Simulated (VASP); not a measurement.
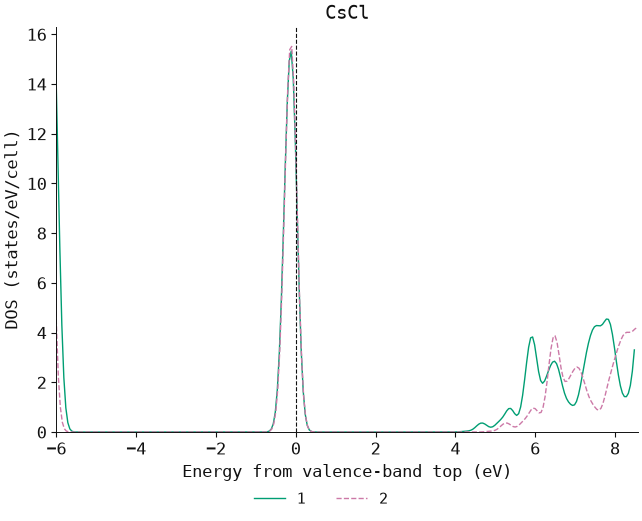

Total densities of states of CsCl, space group R3m (No. 160), 2 atoms in the cell, zincblende type, shear (111) strain +4.0%, by two methods on the same cell. The curves are built from the levels of the k mesh with Gaussians 0.3 eV wide, which also blur the band edges. Each is counted from its own valence-band top.

Which curve is which? The methods: PBE (VASP), r2SCAN (VASP).

Answer. 1 is PBE (VASP); 2 is r2SCAN (VASP). PBE (VASP) gives a gap of 4.27 eV and r2SCAN (VASP) gives a gap of 4.88 eV.

Settings. PBE (VASP): DFT, PBE, plane waves, PAW, 6×6×6 k mesh, 520 eV cutoff, Fermi-Dirac smearing of 0.02 eV (VASP 6.6.1). r2SCAN (VASP): DFT, r2SCAN, plane waves, PAW, 6×6×6 k mesh, 520 eV cutoff, Gaussian smearing of 0.01 eV (VASP).

Time and hardware: of two timed runs behind this (inputs of 2 atoms), the shorter took 78 s of wall time and the longer 3.1 min, on one MPI rank of Intel Xeon Platinum 8488C. The hosts were shared with other jobs, which can slow a run.
